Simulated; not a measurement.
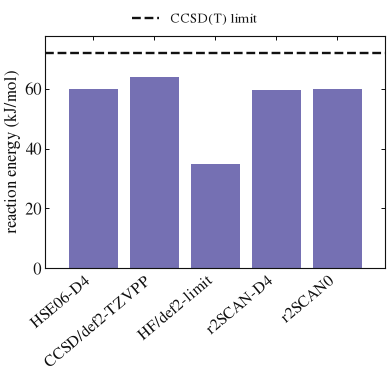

Electronic reaction energy of C₄H₆F₄ (FCCC(F)(F)CF) + HF (F) → C₂H₄F₂ (FCCF) + C₂H₃F₃ (FCC(F)F) (SMILES in brackets) at several levels (functionals in def2-TZVPP unless a basis is named), isolated molecules at PBE0-D4 triple-zeta geometries, minima by their frequencies, no zero-point or thermal terms. The line is frozen-core CCSD(T) at the basis limit (MP2 extrapolated from triple and quadruple zeta, plus CCSD(T) less MP2 in a smaller set). No dispersion term is added to r2SCAN0. The distance of CCSD/def2-TZVPP to the limit includes basis error. The limit lies 4.0 kJ/mol from CCSD(T)/def2-TZVPP, so the line itself is uncertain by a part of that.

What range do the values span, the line included?

From 34.9 kJ/mol (HF/def2-limit) to 71.8 kJ/mol (CCSD(T) limit).

Give the values.

```tsv
level	kJ/mol	less CCSD(T) limit
HSE06-D4	60.0	−11.8
CCSD/def2-TZVPP	64.0	−7.8
HF/def2-limit	34.9	−36.9
r2SCAN-D4	59.4	−12.4
r2SCAN0	59.7	−12.1
CCSD(T) limit	71.8	0.0
```

Known limits of this run: one conformer of each flexible molecule.
